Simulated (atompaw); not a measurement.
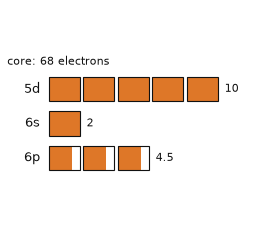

Figure 1. The valence shells of the reference configuration: a box for each of the 2l + 1 orbitals, shaded by the share of the shell that is filled, with the electron count at the right.

**Run report: At, pseudopotential generation**

- system: astatine (At, Z = 85), core [Xe] 4f14, reference valence 5d10 6s2 6p4.5 (an ion of charge +0.5), valence charge 17.
- method: PAW (atompaw) potential, PBE, scalar-relativistic, made with atompaw 4.2.0.5

**Input file**
```
At 85
GGA-PBE scalarrelativistic loggrid 2001 logderivrange -5 5 251
6 6 5 4 0 0
6 1 4.5
0 0 0
c
c
c
c
c
v
c
c
c
c
v
c
c
v
c
2
2.70 2.65 1.85 1.70
y
2.1
n
y
-0.4
n
y
-0.9
n
custom rrkj vanderbiltortho besselshape
bessel
2.00
2.04
2.70
2.70
2.70
1.30
```

The lines that ask for output files, and the closing END, are left off the end of the input.

Launched with:
```bash
atompaw < At.input > At.log
```

**Log**
```
 Completed calculations for At (AE)

 Exchange-correlation type: GGA, Perdew-Burke-Ernzerhof

 Radial integration grid is logarithmic
 r0 =   8.1181477E-05 h =   6.9004256E-03   n =      2001 rmax =   8.0000000E+01

 Scalar relativistic calculation

 AEatom converged in  33 iterations
   nz     =  85.00
   delta  =       1.569725392300E-14

 All Electron Orbital energies:
  n  l      occupancy      energy
  1  0      2.0000000E+00 -7.0521373E+03
  2  0      2.0000000E+00 -1.2787198E+03
  3  0      2.0000000E+00 -3.1223395E+02
  4  0      2.0000000E+00 -7.3785848E+01
  5  0      2.0000000E+00 -1.4028277E+01
  6  0      2.0000000E+00 -1.7266774E+00
  2  1      6.0000000E+00 -1.0871788E+03
  3  1      6.0000000E+00 -2.5791415E+02
  4  1      6.0000000E+00 -5.6003580E+01
  5  1      6.0000000E+00 -8.9055027E+00
  6  1      4.5000000E+00 -7.6814339E-01
  3  2      1.0000000E+01 -2.0515850E+02
  4  2      1.0000000E+01 -3.6237609E+01
  5  2      1.0000000E+01 -3.2299823E+00
  4  3      1.4000000E+01 -1.4614535E+01

 Total energy
   Total                    :   -45735.54023584371316

 ---
 Completed calculations for At (SC)

 Exchange-correlation type: GGA, Perdew-Burke-Ernzerhof

 Radial integration grid is logarithmic
 r0 =   8.1181477E-05 h =   6.9004256E-03   n =      2001 rmax =   8.0000000E+01

 Scalar relativistic calculation

 SCatom converged in   5 iterations
   nz     =  85.00
   delta  =       8.686714854086E-16

 Valence Electron Orbital energies:
  n  l      occupancy      energy
   6  0      2.0000000E+00 -1.7266774E+00
   6  1      4.5000000E+00 -7.6814339E-01
   5  2      1.0000000E+01 -3.2299823E+00

 Total energy
   Total                    :   -45735.54023575398605
   Valence                  :     -984.07112969875425

 PAW parameters:
       lmax =            2
         rc =    2.7017201330593204
        irc =         1510
   rc_shape =    2.6646890930998799
    rc_vloc =    1.8612570798723551
    rc_core =    1.7015549052469272
   Vloc: truncated form - Vps(r)=A.sin(qr)/r for r<rc
   Projector type: RRKJ pseudization + Vanderbilt ortho.
   Bessel compensation charge shape zeroed at   2.6647E+00

 Number of basis functions     6
 No.   n  nodes  l      Energy         Cp coeff         Occ
  1    6    5    0   -0.1726677E+01  0.7680538E+01  0.2000000E+01
  2  999    6    0    0.2100000E+01  0.3847750E+01  0.0000000E+00
  3    6    4    1   -0.7681434E+00  0.3998901E+03  0.4500000E+01
  4  999    5    1   -0.4000000E+00  0.7547539E+02  0.0000000E+00
  5    5    2    2   -0.3229982E+01 -0.2129378E+01  0.1000000E+02
  6  999    3    2   -0.9000000E+00 -0.9514006E+00  0.0000000E+00

 Eigenvalues of overlap operator (in the basis of projectors):
    1        1.65364539E-01
    2        2.94154240E-01
    3        4.81559317E+00
    4        4.06537018E+01
    5        1.16371982E+02
    6        2.35811711E+02

 Orbital leakage outside PAW augmentation regions
   orb  is_core?  %out_of_sphere
   1 0    T           0.00
   2 0    T           0.00
   3 0    T           0.00
   4 0    T           0.00
   5 0    T           0.00
   6 0    F          12.19
   2 1    T           0.00
   3 1    T          -0.00
   4 1    T           0.00
   5 1    T           0.01
   6 1    F          37.70
   3 2    T           0.00
   4 2    T           0.00
   5 2    F           0.34
   4 3    T           0.00

 Summary of PAW energies
   Total valence energy     :   -984.07175006727402
   Smooth energy            :     14.28861751785151
   One center               :   -998.36036758512557
   Smooth kinetic           :     12.13709106785498
   Vloc energy              :      0.78529669514705
   Smooth exch-corr         :     -9.12147967993000
   One-center xc            :   -812.87051469484334
```

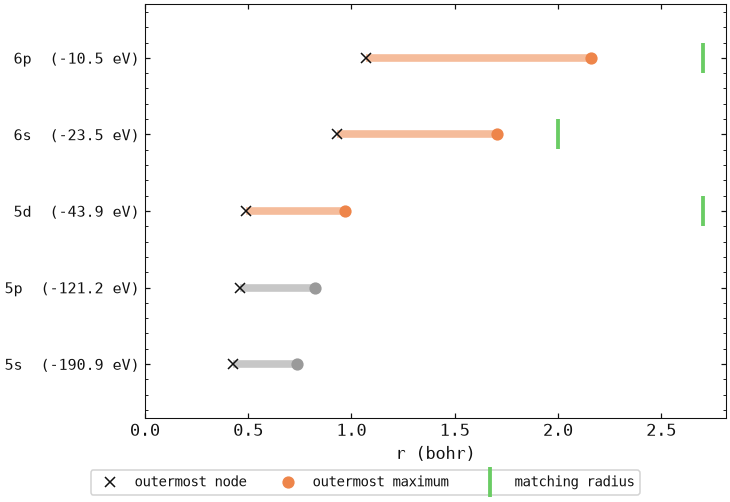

Figure 2. Outer shells of the all-electron reference atom: each bar runs from the outermost node (or the nucleus) to the outermost maximum of u(r); the tick is the radius chosen for the pseudo-wave. Shells without a tick have no pseudo-wave of their own. Levels, nodes and maxima are from ld1.x, scalar-relativistic.

- Radii against the shells: 5d: 2.70 bohr, outside the maximum; 6s: 2.00 bohr, outside the maximum; 6p: 2.70 bohr, outside the maximum.

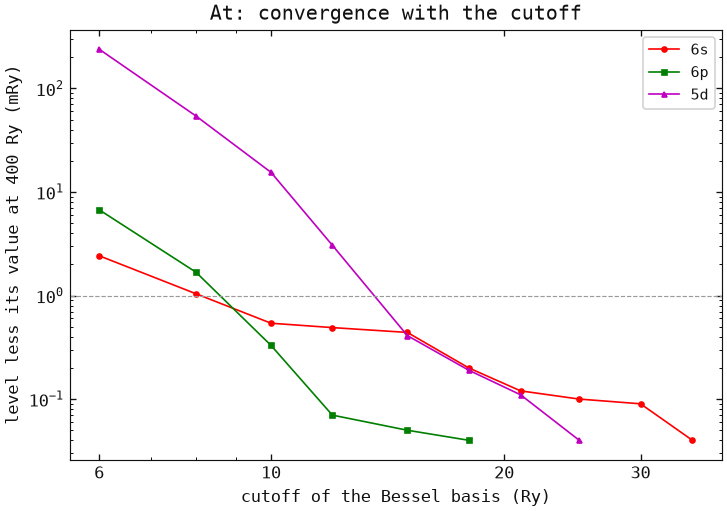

Figure 3. The pseudo-atom Hamiltonian at the reference potential is diagonalised in spherical Bessel functions (20 bohr box) up to the cutoff. Curves: distance of each valence level from its value at 400 Ry.

- Cutoffs from which each level stays within 1 mRy: 6s: 10 Ry; 6p: 10 Ry; 5d: 15 Ry.
- Cutoffs for 10 and 1 mRy in the occupation-weighted sum of levels: 15 Ry and 25 Ry, on the ladder of cutoffs that was run.
- Hardest occupied shell: 5d: its level needs 15 Ry to come within 1 mRy, against 10 Ry for 6s.

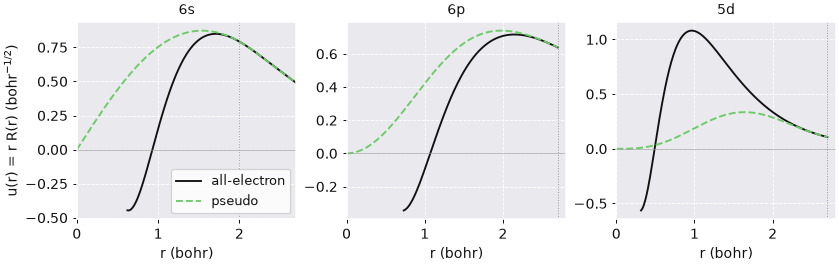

Figure 4. All-electron valence functions (solid) with their pseudo partners (dashed). Dotted lines mark the matching radii. The innermost oscillations of some all-electron curves aren't drawn. Pseudo-waves: 6s has no node; 6p has no node; 5d has no node.

**Summary**

- outcome: generated
- cutoffs needed: 15 Ry and 25 Ry (the cutoffs, on a coarse ladder, from which the occupation-weighted sum of valence levels, in a spherical-Bessel basis at the reference potential, stays within 10 and 1 mRy of its value at 400 Ry); ghost states and empty shells don't enter this sum
- ghost test: no ghost state below the valence levels in the s, p, d, f channels (spherical-Bessel basis up to 400 Ry, 20 bohr box)
- lowest eigenvalue of the overlap operator S in a Bessel basis (separate test): 0.44 (s channel)
- overlap eigenvalues printed by atompaw (projector basis): 0.165, 0.294, 4.82, 40.7, 116, 236
- share of each valence orbital outside the PAW sphere: 6s 12 %, 6p 38 %, 5d 0 %
- range over which the phases arctan(r u′/u) at the test radius agree within 0.05 rad (a looser test near the poles than one of phase shifts): s: over the whole range computed; p: up to about 2.8 Ry; d: up to about 0.7 Ry
- valence energy, all-electron and PAW: −984.0711 and −984.0718 Ry
- hardware: 1 CPU thread, shared host
- wall time: 8.4 s
